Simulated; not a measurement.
# HfGeW4: from a guess to a relaxed structure, part 2 of 3

The task: take a trial cell of HfGeW4 to zero force and stress.

DFT PBE, scalar-relativistic, plane waves, PAW. The steps go on from the part before.

**3. A loose first relaxation**

The input, input.yaml:

```yaml
crystal:
  lattice:
    - [4.12176703, 0.0, 0.0]
    - [-2.06088351, 3.56955496, 0.0]
    - [0.0, 0.0, 9.02661273]
  atoms:
    - { symbol: Hf, position: [0.0, 0.0, 0.0] }
    - { symbol: Ge, position: [0.0, 0.0, 0.5] }
    - { symbol: W, position: [0.33333333, 0.66666667, 0.5] }
    - { symbol: W, position: [0.66666667, 0.33333333, 0.5] }
    - { symbol: W, position: [0.0, 0.0, 0.71557539] }
    - { symbol: W, position: [0.0, 0.0, 0.28442461] }
basis:
  ecutwfc: 420
kpoints:
  mp_grid: { grid: [6, 6, 2] }
hamiltonian:
  xc: pbe
scf:
  occupations: { method: gaussian, width: 0.1 }
  lower_state_search: "off"
output:
  forces: true
  stress: true
  eigenvalues: true
relax:
  adjacent_minimum: "off"
  f_tol: 0.04
  max_steps: 70
  cell: { stress_tol: 0.4 }
```

The run is started by

```console
dft run input.yaml --threads 1 --pin off --max-ram 2560MiB --backend cpu --events-out ev --progress --plain --runs-dir out
```

Output:

```text
Warning: RAYON_NUM_THREADS=1 ignored (pool sized by the plan → 1); use --threads N
Engine: dft, x86_64-unknown-linux-gnu
Pseudopotentials: kind: paw
Pseudopotential: Hf, paw, valence charge 26, recommended cutoff 420 eV (normal), Hf.paw
Pseudopotential: Ge, paw, valence charge 14, recommended cutoff 420 eV (normal), Ge.paw
Pseudopotential: W, paw, valence charge 14, recommended cutoff 420 eV (normal), W.paw
Functional definition: PBE
  parameter kappa = 0.804
  parameter beta = 0.06672455060314922
  exchange = pbe_x(kappa = kappa, mu = beta*pi^2/3)
  correlation = pbe_c(beta = beta)
Crystal: 6 atoms, lattice volume = 132.807 Å³
Basis set: ecut = 420 eV, 2587 PW (Γ), exchange–correlation on 60×60×128 points (8 copies of the dense FFT grid, shifted against one another)
Bands: 58, of which v1, the nominal top of the filled ones, is band 48 counted from 1 (47 counted from 0)
Symmetry: 24 space group operations
Space group: P6/mmm (ITA 191), of the structure as read, at distance tolerance 5.1e-5 Å
k-points: 14 of 72
Non-local potential: Hf, projectors of the file, l = 0: 3, l = 1: 2, l = 2: 2, l = 3: 3
Non-local potential: Ge, projectors of the file, l = 0: 2, l = 1: 2, l = 2: 3, l = 3: 1
Non-local potential: W, projectors of the file, l = 0: 3, l = 1: 2, l = 2: 2, l = 3: 1
PAW form: soft (Blöchl's): semilocal exchange-correlation on the pseudo side does not see the compensation charge
PAW one-centre angular grid: Hf, 590 points (default); XC on 64 Gauss nodes
PAW one-centre angular grid: Ge, 590 points (default); XC on 64 Gauss nodes
PAW one-centre angular grid: W, 590 points (default); XC on 64 Gauss nodes
Initial density: superposition of atomic densities (neutral atoms: chi_scale 0, normalization atom), corrected by the library's trained network
Initial wavefunctions: pseudopotential atomic-orbital guess
Functional: x = pbe(κ = 0.804, μ = 0.2195149727645171), c = pbe(β = 0.06672455060314922)
SCF iter   1: F=—  HF=-61534.039956 eV  |F-HF|=—  |Δ(HF+E_count)|=         —  Δρ=1.75e-2  dr2=1.87e0  ethr=1.77e-3  ⟨swp⟩=5.5  Hψ=2707  notcnv=0
preconditioner: auto → Kerker (q_TF=auto, 2.585 Å⁻¹)  [metal: Δε(μ)=0.027 eV  Ē_g=7.819 eV  σ=0.100 eV  W_gap=0.15  n_scr=36 (ndim 8)  ℏωp=21.9 eV  f_vac=0.000  D(μ)=9.29/eV (n_scr^D=100)]
SCF iter   2: F=—  HF=-61533.922668 eV  |F-HF|=—  |Δ(HF+E_count)|=   1.17e-1  Δρ=7.78e-3  dr2=3.97e-1  ethr=1.77e-3  ⟨swp⟩=1.0  Hψ=938  notcnv=0  defer=1
SCF iter   3: F=—  HF=-61533.886506 eV  |F-HF|=—  |Δ(HF+E_count)|=   3.62e-2  Δρ=2.43e-3  dr2=2.60e-2  ethr=4.14e-4  ⟨swp⟩=1.1  Hψ=782  notcnv=0  defer=1
SCF iter   4: F=—  HF=-61533.883084 eV  |F-HF|=—  |Δ(HF+E_count)|=   3.42e-3  Δρ=1.40e-3  dr2=5.44e-3  ethr=2.70e-5  ⟨swp⟩=2.0  Hψ=1132  notcnv=0  defer=1
SCF iter   5: F=—  HF=-61533.880492 eV  |F-HF|=—  |Δ(HF+E_count)|=   2.59e-3  Δρ=6.38e-4  dr2=8.49e-4  ethr=5.67e-6  ⟨swp⟩=2.0  Hψ=1402  notcnv=0  defer=1
SCF iter   6: F=—  HF=-61533.880508 eV  |F-HF|=—  |Δ(HF+E_count)|=   1.53e-5  Δρ=3.01e-4  dr2=1.74e-4  ethr=8.85e-7  ⟨swp⟩=2.0  Hψ=1166  notcnv=0  defer=1
SCF iter   7: F=—  HF=-61533.880412 eV  |F-HF|=—  |Δ(HF+E_count)|=   9.54e-5  Δρ=1.17e-4  dr2=1.61e-5  ethr=1.81e-7  ⟨swp⟩=2.0  Hψ=1402  notcnv=0  defer=1
SCF iter   8: F=—  HF=-61533.880409 eV  |F-HF|=—  |Δ(HF+E_count)|=   3.37e-6  Δρ=3.29e-5  dr2=1.51e-6  ethr=1.68e-8  ⟨swp⟩=2.0  Hψ=1199  notcnv=0  defer=25
SCF iter   9: F=—  HF=-61533.880409 eV  |F-HF|=—  |Δ(HF+E_count)|=   6.79e-7  Δρ=1.03e-5  dr2=1.50e-7  ethr=1.58e-9  ⟨swp⟩=2.0  Hψ=1406  notcnv=0  defer=25
SCF iter  10: F=-61533.880409 eV  HF=-61533.880409 eV  |F-HF|=4.34e-9  |Δ(HF+E_count)|=   3.64e-8  Δρ=2.03e-6  dr2=5.39e-9  ethr=1.04e-10  ⟨swp⟩=10.3  Hψ=3096  notcnv=0
SCF 1 converged in 10 iterations: F = -61533.880409 eV  dr2 = 5.39e-9
relax step   1: F+E_penalty+E_count = -61533.88040944 eV  Δ(F+E_penalty+E_count) = +0.000e0 eV  max|allowed force component| = 1.590e1 eV/Å  Δτ_max = 0.0000 Å  P = +44.749 GPa  Ω = 132.807 Å³  (10 SCF iters, dr2 threshold 1.00e-7 eV, accepted)
Crystal: 6 atoms, lattice volume = 141.754 Å³
Basis set: ecut = 420 eV, 2737 PW (Γ), exchange–correlation on 60×60×128 points (8 copies of the dense FFT grid, shifted against one another)
Initial density: handed on by an earlier stage of this run
Initial wavefunctions: those handed on with the density
iter 1 solved again at ethr=2.16e-3 eV; its pass at ethr=3.10e-3 eV (dr2=2.07e0 eV) is discarded
SCF iter   1: F=—  HF=-61539.291168 eV  |F-HF|=—  |Δ(HF+E_count)|=         —  Δρ=2.66e-2  dr2=2.06e0  ethr=2.16e-3  ⟨swp⟩=1.0  Hψ=4100  notcnv=0
preconditioner: auto → Kerker (q_TF=auto, 2.557 Å⁻¹)  [metal: Δε(μ)=0.011 eV  Ē_g=7.525 eV  σ=0.100 eV  W_gap=0.06  n_scr=36 (ndim 8)  ℏωp=21.2 eV  f_vac=0.000  D(μ)=11.00/eV (n_scr^D=136)]
SCF iter   2: F=—  HF=-61539.081309 eV  |F-HF|=—  |Δ(HF+E_count)|=   2.10e-1  Δρ=1.30e-2  dr2=4.17e-1  ethr=2.15e-3  ⟨swp⟩=2.1  Hψ=864  notcnv=0
SCF iter   3: F=—  HF=-61539.025012 eV  |F-HF|=—  |Δ(HF+E_count)|=   5.63e-2  Δρ=2.94e-3  dr2=2.58e-2  ethr=4.35e-4  ⟨swp⟩=2.9  Hψ=1421  notcnv=0
SCF iter   4: F=—  HF=-61539.019388 eV  |F-HF|=—  |Δ(HF+E_count)|=   5.62e-3  Δρ=1.47e-3  dr2=5.75e-3  ethr=2.69e-5  ⟨swp⟩=2.0  Hψ=1355  notcnv=0
SCF iter   5: F=—  HF=-61539.018299 eV  |F-HF|=—  |Δ(HF+E_count)|=   1.09e-3  Δρ=6.84e-4  dr2=1.28e-3  ethr=5.99e-6  ⟨swp⟩=2.0  Hψ=1030  notcnv=0  defer=1
SCF iter   6: F=—  HF=-61539.017931 eV  |F-HF|=—  |Δ(HF+E_count)|=   3.67e-4  Δρ=3.67e-4  dr2=5.74e-4  ethr=1.33e-6  ⟨swp⟩=2.0  Hψ=1217  notcnv=0  defer=1
SCF iter   7: F=—  HF=-61539.017863 eV  |F-HF|=—  |Δ(HF+E_count)|=   6.85e-5  Δρ=1.43e-4  dr2=9.41e-5  ethr=5.98e-7  ⟨swp⟩=1.6  Hψ=828  notcnv=0  defer=1
SCF iter   8: F=—  HF=-61539.017852 eV  |F-HF|=—  |Δ(HF+E_count)|=   1.07e-5  Δρ=3.53e-5  dr2=4.92e-6  ethr=9.80e-8  ⟨swp⟩=2.0  Hψ=935  notcnv=0  defer=1
SCF iter   9: F=-61539.017852 eV  HF=-61539.017852 eV  |F-HF|=1.85e-7  |Δ(HF+E_count)|=   3.80e-7  Δρ=5.91e-6  dr2=6.12e-8  ethr=6.25e-10  ⟨swp⟩=5.1  Hψ=3722  notcnv=0
the search or the solves at the SCF's close seem to have found levels that the self-consistency loop had missed (the run counts 1). By its estimate they hold under 1e-12 electrons; where the run keeps them, the occupations were computed again with them
SCF 2 converged in 9 iterations: F = -61539.017852 eV  dr2 = 6.12e-8
relax step   2: F+E_penalty+E_count = -61539.01785172 eV  Δ(F+E_penalty+E_count) = -5.137e0 eV  max|allowed force component| = 2.779e0 eV/Å  Δτ_max = 0.1951 Å  P = +18.620 GPa  Ω = 141.754 Å³  energy of the carried Pulay correction = -3.498e-3 eV  (9 SCF iters, dr2 threshold 6.00e-7 eV, accepted)
Crystal: 6 atoms, lattice volume = 155.351 Å³
Basis set: ecut = 420 eV, 3049 PW (Γ), exchange–correlation on 60×60×128 points (8 copies of the dense FFT grid, shifted against one another)
iter 1 solved again at ethr=2.46e-3 eV; its pass at ethr=3.10e-3 eV (dr2=2.37e0 eV) is discarded
SCF iter   1: F=—  HF=-61540.213791 eV  |F-HF|=—  |Δ(HF+E_count)|=         —  Δρ=1.51e-2  dr2=2.37e0  ethr=2.46e-3  ⟨swp⟩=1.1  Hψ=3727  notcnv=0
preconditioner: auto → Kerker (q_TF=auto, 2.518 Å⁻¹)  [metal: Δε(μ)=0.012 eV  Ē_g=7.013 eV  σ=0.100 eV  W_gap=0.07  n_scr=36 (ndim 8)  ℏωp=20.2 eV  f_vac=0.000  D(μ)=13.33/eV (n_scr^D=172)]
SCF iter   2: F=—  HF=-61540.056129 eV  |F-HF|=—  |Δ(HF+E_count)|=   1.58e-1  Δρ=6.61e-3  dr2=5.88e-1  ethr=2.46e-3  ⟨swp⟩=1.4  Hψ=818  notcnv=0
SCF iter   3: F=—  HF=-61540.013453 eV  |F-HF|=—  |Δ(HF+E_count)|=   4.27e-2  Δρ=1.82e-3  dr2=1.20e-2  ethr=6.12e-4  ⟨swp⟩=2.1  Hψ=1358  notcnv=0  defer=5
SCF iter   4: F=—  HF=-61540.015017 eV  |F-HF|=—  |Δ(HF+E_count)|=   1.56e-3  Δρ=1.45e-3  dr2=3.38e-3  ethr=1.25e-5  ⟨swp⟩=2.0  Hψ=1458  notcnv=0  defer=5
SCF iter   5: F=—  HF=-61540.011090 eV  |F-HF|=—  |Δ(HF+E_count)|=   3.93e-3  Δρ=4.95e-4  dr2=1.85e-3  ethr=3.53e-6  ⟨swp⟩=2.0  Hψ=1410  notcnv=0  defer=5
SCF iter   6: F=—  HF=-61540.010854 eV  |F-HF|=—  |Δ(HF+E_count)|=   2.36e-4  Δρ=2.84e-4  dr2=2.84e-4  ethr=1.92e-6  ⟨swp⟩=2.0  Hψ=972  notcnv=0  defer=5
SCF iter   7: F=—  HF=-61540.010780 eV  |F-HF|=—  |Δ(HF+E_count)|=   7.40e-5  Δρ=1.10e-4  dr2=2.12e-5  ethr=2.96e-7  ⟨swp⟩=2.0  Hψ=1404  notcnv=0  defer=5
SCF iter   8: F=—  HF=-61540.010773 eV  |F-HF|=—  |Δ(HF+E_count)|=   7.85e-6  Δρ=4.18e-5  dr2=9.79e-6  ethr=2.21e-8  ⟨swp⟩=2.0  Hψ=1436  notcnv=0  defer=5
SCF iter   9: F=—  HF=-61540.010771 eV  |F-HF|=—  |Δ(HF+E_count)|=   1.25e-6  Δρ=1.55e-5  dr2=9.04e-7  ethr=1.02e-8  ⟨swp⟩=2.0  Hψ=1091  notcnv=0  defer=5
SCF iter  10: F=-61540.010771 eV  HF=-61540.010771 eV  |F-HF|=1.06e-7  |Δ(HF+E_count)|=   1.30e-7  Δρ=4.95e-6  dr2=1.01e-7  ethr=6.25e-10  ⟨swp⟩=8.8  Hψ=3312  notcnv=0
SCF 3 converged in 10 iterations: F = -61540.010771 eV  dr2 = 1.01e-7
relax step   3: F+E_penalty+E_count = -61540.01077129 eV  Δ(F+E_penalty+E_count) = -9.929e-1 eV  max|allowed force component| = 1.569e0 eV/Å  Δτ_max = 0.0148 Å  P = +4.395 GPa  Ω = 155.351 Å³  energy of the carried Pulay correction = -8.402e-3 eV  (10 SCF iters, dr2 threshold 6.00e-7 eV, accepted)
[... 13 lines left out ...]
relax step   4: F+E_penalty+E_count = -61540.15703322 eV  Δ(F+E_penalty+E_count) = -1.463e-1 eV  max|allowed force component| = 3.709e-1 eV/Å  Δτ_max = 0.0430 Å  P = +0.930 GPa  Ω = 159.412 Å³  energy of the carried Pulay correction = -9.778e-3 eV  (8 SCF iters, dr2 threshold 6.00e-7 eV, accepted)
[... 11 lines left out ...]
relax step   5: F+E_penalty+E_count = -61540.16700280 eV  Δ(F+E_penalty+E_count) = -9.970e-3 eV  max|allowed force component| = 3.443e-2 eV/Å  Δτ_max = 0.0116 Å  P = -0.032 GPa  Ω = 160.600 Å³  energy of the carried Pulay correction = -1.017e-2 eV  (6 SCF iters, dr2 threshold 6.00e-7 eV, accepted)
Basis set: ecut = 420 eV, 3171 PW (Γ), exchange–correlation on 60×60×144 points (8 copies of the dense FFT grid, shifted against one another)
Initial wavefunctions: pseudopotential atomic-orbital guess (no wavefunctions were taken with the density)
iter 1 solved again at ethr=4.29e-7 eV; its pass at ethr=3.10e-3 eV (dr2=4.12e-4 eV) is discarded
SCF iter   1: F=—  HF=-61540.163694 eV  |F-HF|=—  |Δ(HF+E_count)|=         —  Δρ=1.53e-3  dr2=1.06e-4  ethr=4.29e-7  ⟨swp⟩=3.1  Hψ=4801  notcnv=0
preconditioner: auto → Kerker (q_TF=auto, 2.504 Å⁻¹)  [metal: Δε(μ)=0.021 eV  Ē_g=7.014 eV  σ=0.100 eV  W_gap=0.12  n_scr=36 (ndim 8)  ℏωp=19.9 eV  f_vac=0.001  D(μ)=13.71/eV (n_scr^D=174)]
SCF iter   2: F=—  HF=-61540.174252 eV  |F-HF|=—  |Δ(HF+E_count)|=   1.06e-2  Δρ=7.80e-4  dr2=2.66e-5  ethr=1.11e-7  ⟨swp⟩=2.0  Hψ=1198  notcnv=0
SCF iter   3: F=—  HF=-61540.177683 eV  |F-HF|=—  |Δ(HF+E_count)|=   3.43e-3  Δρ=1.08e-4  dr2=1.15e-6  ethr=2.77e-8  ⟨swp⟩=2.0  Hψ=1165  notcnv=0
SCF iter   4: F=—  HF=-61540.177736 eV  |F-HF|=—  |Δ(HF+E_count)|=   5.33e-5  Δρ=1.30e-5  dr2=3.17e-7  ethr=1.20e-9  ⟨swp⟩=2.1  Hψ=1429  notcnv=0
SCF iter   5: F=—  HF=-61540.177736 eV  |F-HF|=—  |Δ(HF+E_count)|=   2.80e-7  Δρ=5.94e-6  dr2=1.18e-7  ethr=3.31e-10  ⟨swp⟩=2.0  Hψ=1406  notcnv=0
SCF iter   6: F=—  HF=-61540.177736 eV  |F-HF|=—  |Δ(HF+E_count)|=   1.07e-8  Δρ=2.82e-6  dr2=3.11e-8  ethr=1.23e-10  ⟨swp⟩=2.0  Hψ=1101  notcnv=0
SCF iter   7: F=—  HF=-61540.177736 eV  |F-HF|=—  |Δ(HF+E_count)|=   4.49e-9  Δρ=1.33e-6  dr2=4.18e-9  ethr=3.24e-11  ⟨swp⟩=2.1  Hψ=1376  notcnv=0
SCF iter   8: F=-61540.177736 eV  HF=-61540.177736 eV  |F-HF|=2.18e-10  |Δ(HF+E_count)|=   1.21e-9  Δρ=3.88e-7  dr2=3.53e-10  ethr=4.00e-12  ⟨swp⟩=4.1  Hψ=2474  notcnv=0
SCF 6 converged in 8 iterations: F = -61540.177736 eV  dr2 = 3.53e-10
relax step   6: F+E_penalty+E_count = -61540.17773610 eV  Δ(F+E_penalty+E_count) = -1.073e-2 eV  max|allowed force component| = 3.712e-2 eV/Å  Δτ_max = 0.0000 Å  P = +0.004 GPa  Ω = 160.600 Å³  stress off target by 2.60e-1 GPa  SCF on the basis re-selected at this cell (its energy is not comparable with the rows above)  (8 SCF iters)
basis re-selected at this cell: Δ(F+E_penalty+E_count) = -1.073e-2 eV, ΔP = +0.035 GPa vs the last step (what re-selecting the basis moved, of the pressure what is left beyond the Pulay correction that the steps carried, after the strain that the cell walked since its last selection, with what the two solves' SCF thresholds leave and, on support functions, any second-order correction that the steps lacked; it is no measure of the basis error at this ecutwfc). The dense FFT grid was sized anew with the basis: this SCF ran on 30×30×72 points, the steps before it on 30×30×64, so part of this shift can come from that change (see relax.cell in the input reference). This SCF's stress stands 2.60e-1 GPa from its target on what of the cell is left free (relax.cell.stress_tol is 4.00e-1 GPa) and its largest allowed force component is 3.71e-2 eV/Å (relax.f_tol is 4.00e-2 eV/Å): within both
SCF converged after 8 iterations
Free energy (F): -61540.177736 eV
Harris-Foulkes:  -61540.177736 eV  (|F-HF|=2.18e-10)
Internal energy: -61540.109177 eV  (E = F + TS)
E sigma→0 (E₀):  -61540.143456 eV
Entropy (-TS):   -0.068560 eV (-11.427 meV/atom)
Fermi energy:    11.628902 eV
--- Per-component energies (eV) ---
  E_band       = -1224.897468
  E_kinetic    = 2332.794215
  E_local      = -15903.944801  (includes V_loc(G=0)·N_el)
  E_nonlocal   = -811.055381
  E_hartree    = 6912.581039
  E_xc         = -1432.510650
  E_vxc        = -1271.458550  (∫ρ·V_xc dr)
  E_paw        = -43201.579622  (= ΣΔE_a)
  E_vpaw       = 603.605803  (= ΣTr[D̂ρ^β])
  E_aug_tail   = 0.000068  (compensation charges beyond the density's cutoff)
  E_ewald      = -9436.394044
  E_smearing   = -0.068560  (= −TS)
  E_closure    = 0.000000  (closes the sum)
  Σ components = -61540.177736   (vs F -61540.177736, Δ=0.00e0)
--- Forces (eV/Å), atoms counted from 1 ---
  atom   1  Hf    -0.00000000     0.00000000     0.00000000
  atom   2  Ge     0.00000000    -0.00000000     0.00000000
  atom   3  W      0.00000000     0.00000000     0.00000000
  atom   4  W     -0.00000000    -0.00000000    -0.00000000
  atom   5  W     -0.00000000     0.00000000     0.03711522
  atom   6  W      0.00000000     0.00000000    -0.03711522
  max |Σ_I F_I| component: 1.85e-17 eV/Å
--- Stress (GPa, compression-positive) ---
       -0.124469      -0.000000      -0.000000
       -0.000000      -0.124469       0.000000
       -0.000000       0.000000       0.259733
  P = ⅓ Tr σ = 0.0036 GPa (0.036 kbar)
--- Band table (eV; the first three rows and the last of 14) ---
  k-point 0: bands = ["-62.6449", "-62.6443", "-62.2520", "-62.0264", "-50.8962", "-27.0508", "-27.0508", "-26.9593", "-26.9250", "-26.9250", "-26.9235", "-26.9235", "-26.8711", "-26.6487", "-26.3548", "-25.9180", "-25.9180", "-19.6445", "-19.6445", "-19.3446", "-13.0954", "-13.0183", "-13.0183", "-13.0100", "-13.0100", "-0.9754", "-0.9723", "-0.8597", "-0.8597", "-0.8447", "-0.8378", "-0.8378", "-0.0796", "6.6145", "6.6145", "6.8171", "7.2522", "8.7456", "9.3646", "9.3646", "9.6136", "9.8159", "9.8159", "9.9361", "10.7055", "10.7055", "11.4275", "11.4275", "11.9341", "11.9341", "12.1719", "12.1719", "12.5505", "12.5505", "12.5541", "13.0829", "13.2641", "13.2641"]
  k-point 1: bands = ["-62.6447", "-62.6445", "-62.2520", "-62.0264", "-50.8962", "-27.0508", "-27.0508", "-26.9620", "-26.9246", "-26.9246", "-26.9239", "-26.9239", "-26.8721", "-26.6444", "-26.3548", "-25.9180", "-25.9180", "-19.6445", "-19.6445", "-19.3460", "-13.0941", "-13.0183", "-13.0183", "-13.0100", "-13.0100", "-0.9754", "-0.9723", "-0.8597", "-0.8597", "-0.8506", "-0.8378", "-0.8378", "-0.0411", "6.0817", "6.5947", "6.5947", "7.9092", "8.6533", "9.3497", "9.3497", "9.6797", "10.5294", "10.5294", "10.5389", "10.5389", "10.7665", "10.7665", "10.7919", "11.5976", "11.5976", "11.8141", "11.8141", "12.1624", "12.5334", "13.0843", "13.4299", "13.4299", "13.6323"]
  k-point 2: bands = ["-62.6449", "-62.6443", "-62.2389", "-62.0400", "-50.8961", "-27.0800", "-27.0026", "-26.9570", "-26.9257", "-26.9238", "-26.9231", "-26.9223", "-26.8707", "-26.6321", "-26.3729", "-25.9753", "-25.8863", "-19.6478", "-19.6454", "-19.3443", "-13.0919", "-13.0254", "-13.0220", "-13.0102", "-13.0094", "-0.9749", "-0.9729", "-0.8597", "-0.8594", "-0.8445", "-0.8381", "-0.8379", "0.2434", "5.8451", "6.7446", "6.8015", "7.5701", "9.0021", "9.0190", "9.1276", "9.6933", "10.0489", "10.0618", "10.1186", "10.3049", "10.6758", "11.1704", "11.3812", "11.8688", "11.9162", "12.0171", "12.1291", "12.8293", "12.8952", "13.0517", "13.1398", "13.4600", "13.4719"]
  k-point 13: bands = ["-62.6446", "-62.6444", "-62.1401", "-62.1401", "-50.8960", "-27.2270", "-26.9501", "-26.9302", "-26.9302", "-26.9280", "-26.9280", "-26.8580", "-26.5053", "-26.5053", "-26.4911", "-26.4911", "-25.7347", "-19.6538", "-19.6538", "-19.3444", "-13.0819", "-13.0471", "-13.0471", "-13.0091", "-13.0091", "-0.9751", "-0.9733", "-0.8592", "-0.8592", "-0.8459", "-0.8385", "-0.8385", "1.2273", "5.9908", "6.5271", "6.5271", "9.2325", "9.2325", "9.3074", "9.3162", "9.3162", "9.4007", "10.2055", "10.2055", "10.5689", "10.5689", "10.5906", "10.5906", "11.4174", "11.7481", "12.0410", "12.0410", "12.7523", "12.7523", "13.3258", "13.3258", "13.4461", "13.9021"]
--- Relaxed structure (5 steps of the walk, 5 accepted, 1 SCFs on fresh bases) ---
  F+E_penalty+E_count = -61540.17773610 eV   max|allowed force component| = 3.712e-2 eV/Å   (the final SCF, on the basis selected at the relaxed cell)
  cell:  # Å, volume = 160.5995 Å³
    - [4.393574306675731, -3.0771163831889887e-9, 0.0]
    - [-2.196787150673005, 3.804946964534343, 0.0]
    - [0.0, 0.0, 9.606777333437801]
  atoms:
    - { symbol: Hf, position: [-6.6551428197691715e-34, -3.087387439030846e-34, -5.124767626174083e-19] }
    - { symbol: Ge, position: [1.7797429769510267e-34, 6.894166128365947e-35, 0.5] }
    - { symbol: W, position: [0.33333333333333337, 0.6666666666666666, 0.5] }
    - { symbol: W, position: [0.6666666666666665, 0.33333333333333326, 0.5] }
    - { symbol: W, position: [8.832995562797467e-35, -1.6486049395835303e-34, 0.7448790274434425] }
    - { symbol: W, position: [2.6741398508578222e-34, 1.5436937189869833e-34, 0.2551209725565576] }
```

It took 90 s on 1 thread of Intel Xeon at 2.50GHz (Skylake/Cascade Lake), shared host; peak memory 0.52 GiB.

Relaxation path:

```csv
step,E - E(step 1) (eV/cell),largest force component (eV/Å),pressure (GPa),volume (Å³)
1,0.0000,15.8984,44.75,132.81
2,-5.1374,2.7789,18.62,141.75
3,-6.1304,1.5694,4.40,155.35
4,-6.2766,0.3709,0.93,159.41
5,-6.2866,0.0344,-0.03,160.60
6,-6.2973,0.0371,0.00,160.60
```

Step 1 is the start. Step 6 repeats the geometry before it on a plane-wave basis chosen anew for that cell, so its energy need not be comparable with the rows above.

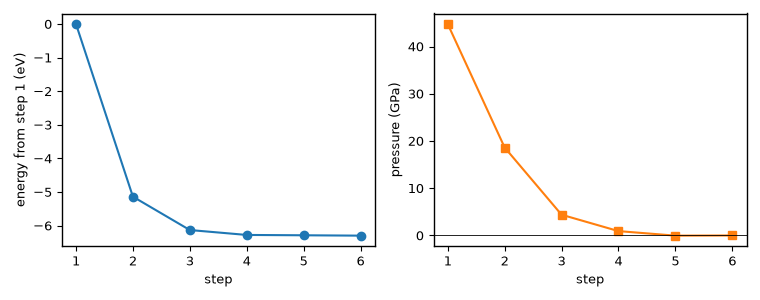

Energy and pressure along the relaxation.

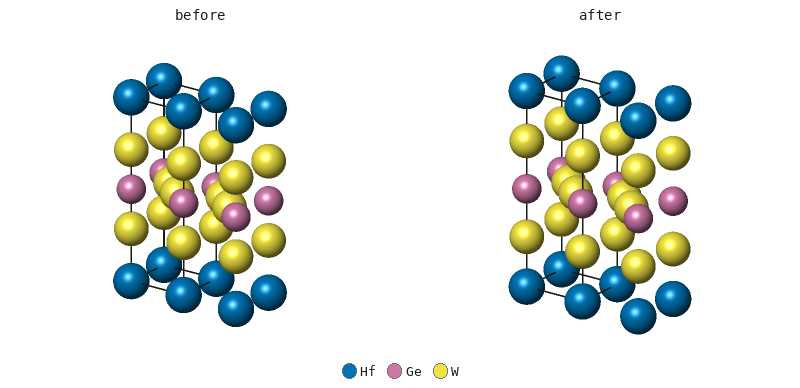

Before and after, at one scale.

|  | before | after | change |
| --- | --- | --- | --- |
| a (Å) | 4.122 | 4.394 | +6.6 % |
| b (Å) | 4.122 | 4.394 | +6.6 % |
| c (Å) | 9.027 | 9.607 | +6.4 % |
| volume (Å³/atom) | 22.13 | 26.77 | +20.9 % |
| shortest distance (Å) | 1.946 | 2.352 | +20.9 % |
| space group (0.01 Å) | P6/mmm | P6/mmm | same |

The run keeps the 24 symmetry operations of the start, so it could not have lowered the symmetry.

(Continued in part 3 of 3.)
